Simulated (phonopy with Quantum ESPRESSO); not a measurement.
# Vibrational modes of MoS₂

A single layer of MoS₂ with a hexagonal cell, 3.1 Å from its lowest to its highest nuclei. The arrows show how the atoms move in three of the vibrations at the zone centre; half a period later all arrows turn round. Modes computed with PBEsol in Quantum ESPRESSO and phonopy by finite displacements in a 1 × 1 × 1 supercell (9 × 9 × 1 k-points for the unit cell).

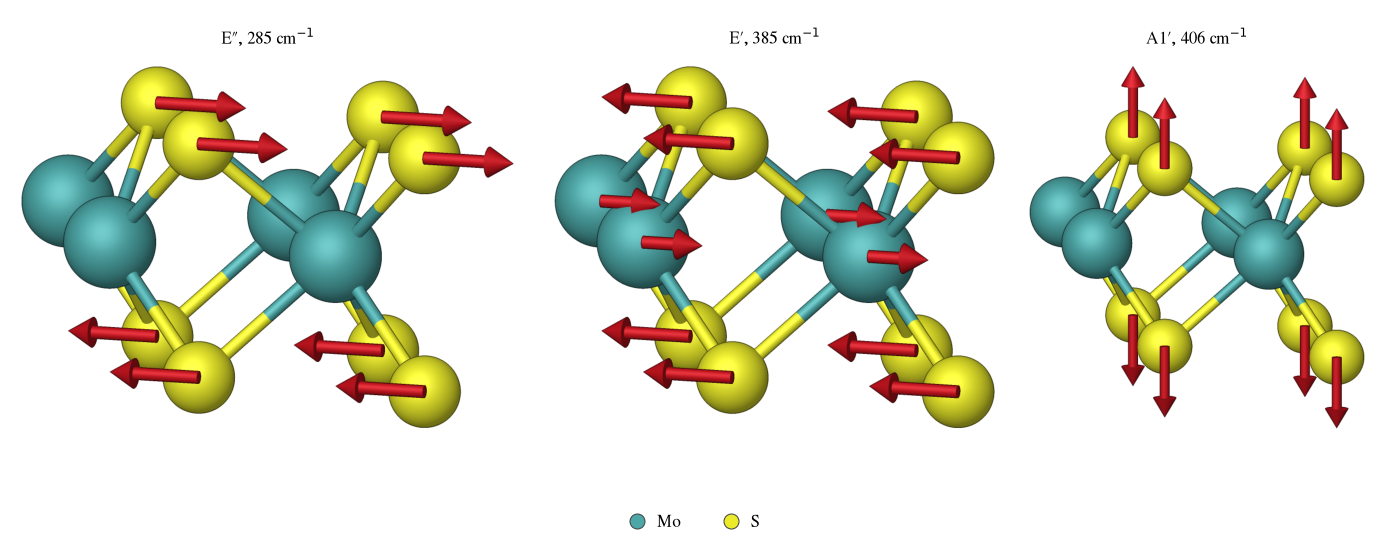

The E″ mode at 285 cm⁻¹ is twofold, so the motion can also point elsewhere; in it only S atoms move. The E′ mode at 385 cm⁻¹ is twofold, so the motion can also point elsewhere; in it S has 60 % of the kinetic energy. The A1′ mode at 406 cm⁻¹: the Mo atom stays at rest and the S atoms move.

The run (Quantum ESPRESSO, forces on displaced supercells, PBEsol+D2, MoS2, 3 atoms, k-mesh 9×9×1, supercell 1×1×1) took 78 s on 8 threads of Arm Neoverse N1, shared host.

[This study's Quantum ESPRESSO runs used version 7.5.]
